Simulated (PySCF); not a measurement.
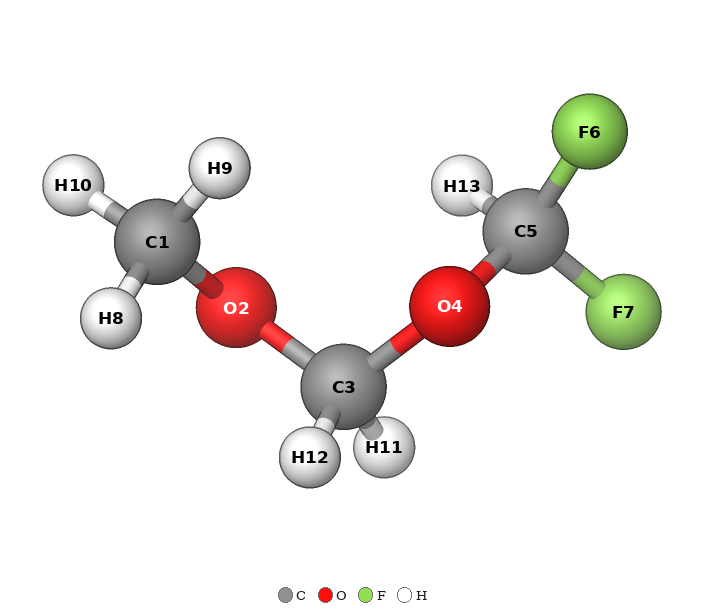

Computed geometry: PBE0-D3(BJ)/def2-SVP optimisation. No frequency run is at hand to confirm it as a minimum. Method: delta-SCF UKS SCAN, pcX-1 on the ionised atom, pcseg-1 elsewhere, spin-free X2C (PySCF 2.14.0).

Give the core-electron binding energies (to vacuum) of C1 1s, O2 1s, C3 1s, O4 1s, C5 1s, F6 1s.

```json
{"atom": "C1", "level": "1s", "binding energy (eV)": "292.7"}
{"atom": "O2", "level": "1s", "binding energy (eV)": "539.3"}
{"atom": "C3", "level": "1s", "binding energy (eV)": "294.3"}
{"atom": "O4", "level": "1s", "binding energy (eV)": "539.7"}
{"atom": "C5", "level": "1s", "binding energy (eV)": "297.3"}
{"atom": "F6", "level": "1s", "binding energy (eV)": "693.8"}
```

Cost: the PySCF run behind this (13 atoms in its input) took 29 s on one thread of Arm Neoverse V2, with a peak memory of 0.56 GiB. The host was shared, so the time is rough.
